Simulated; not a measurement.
```xyz
4
charge 0, multiplicity 1
F     0.4052    1.7100   -1.3870
B     0.1597    0.7552   -0.6117
F    -0.4161   -1.5022    1.2178
H    -0.2354   -0.7870    0.6372
```

What structure does this define?

Formula BF2H. Judged by distances it falls into 2 fragments: BF, HF. This geometry has C∞v symmetry. All atoms lie on one line.

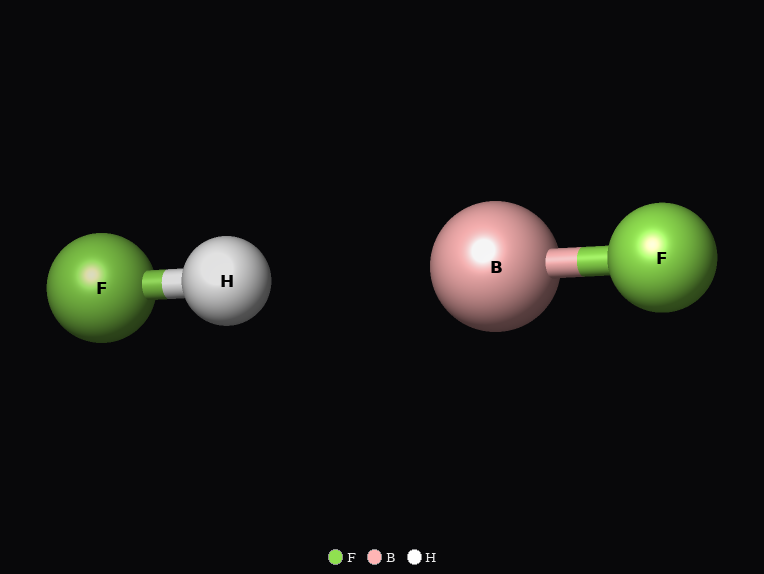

Source: calculation with the program.

Run time: the CCSD(T)/def2-TZVPP run behind this (4 atoms in its input) took 4.1 s of wall time on 2 threads of Arm Neoverse V1. The host was shared with other jobs. The program was a development build.
